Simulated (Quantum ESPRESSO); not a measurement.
# Bands of GeS along high-symmetry lines

A single layer of GeS with a rectangular cell, 2.6 Å from its lowest to its highest nuclei, with a = 4.458 Å and b = 3.664 Å in the plane. The plot shows bands calculated in Quantum ESPRESSO with the PBE functional and spin–orbit coupling (a plane-wave cutoff of 1578 eV). Dots are the computed points. Zero is the top of the valence band.

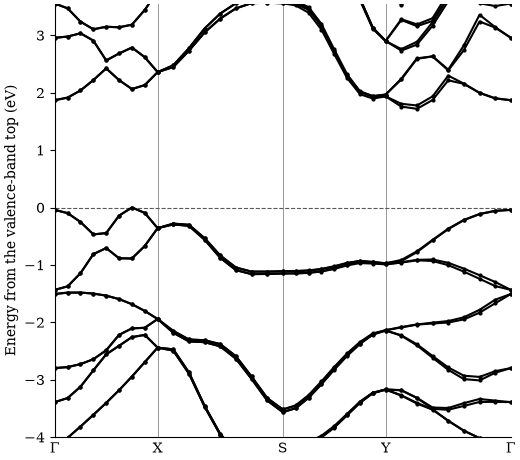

Along this path the valence-band top lies between X and Γ (about 25 % of the way from X) and the conduction-band bottom between Y and Γ (about 25 % of the way from Y). That makes an indirect gap of 1.72 eV. Vertical transitions start at 1.91 eV, at Γ. Gaps from PBE tend to fall short of measured ones, often by a third or more.

Wall times in the study that this comes from, which may hold more runs than are used here (Quantum ESPRESSO's pw.x, PBE, spin-orbit, GeS, 4 atoms, cutoff 116 Ry), all on 8 MPI ranks of Intel Xeon 6975P-C (Granite Rapids), shared host:

| run | k-mesh | wall time |
| --- | --- | --- |
| SCF | 8×10×1 | 9.8 min |
| bands at fixed density | – | 2.7 min |

Each time is that of one step. Some steps read the files of earlier runs, which need not all be listed here.

[This study's Quantum ESPRESSO runs used version 7.5.]
